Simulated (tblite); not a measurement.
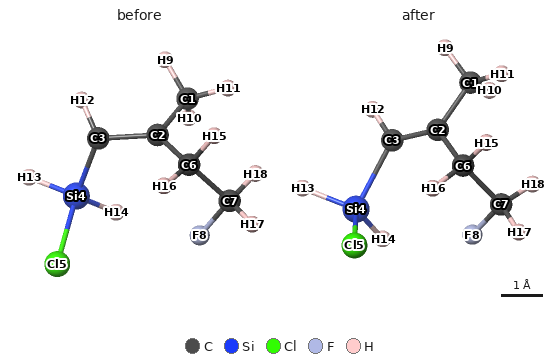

The structure of C5H10ClFSi (charge +1, multiplicity 2) before (left) and after (right) a relaxation, at one scale.

Style: ball-and-stick. Shown at a tilt.

These are results of GFN2-xTB geometry optimisation, gas phase (tblite 0.8.0), not measurements. 

Describe what moved and what it gained.

The largest move after the best rigid fit is that of Cl5, 1.02 Å. By element the largest moves are Cl 1.02 Å, H 0.98 Å, C 0.78 Å, Si 0.36 Å, F 0.33 Å. Some distances before and after: C2–C3 1.490 → 1.336 Å, Si4–Cl5 2.100 → 2.000 Å, C3–Si4 1.862 → 1.957 Å, C1–H9 1.127 → 1.088 Å. Among the angles between lasting bonds that change: C2–C3–Si4 113.1° → 128.4°, H13–Si4–H14 107.0° → 116.8°, C2–C3–H12 110.8° → 120.5°. Among other motions, groups turn about C2–C6 by about 20°. Over 98 geometry steps the energy falls by 125.8 kJ/mol. The run took 3.3 s on 1 thread of AMD EPYC, on a shared host.
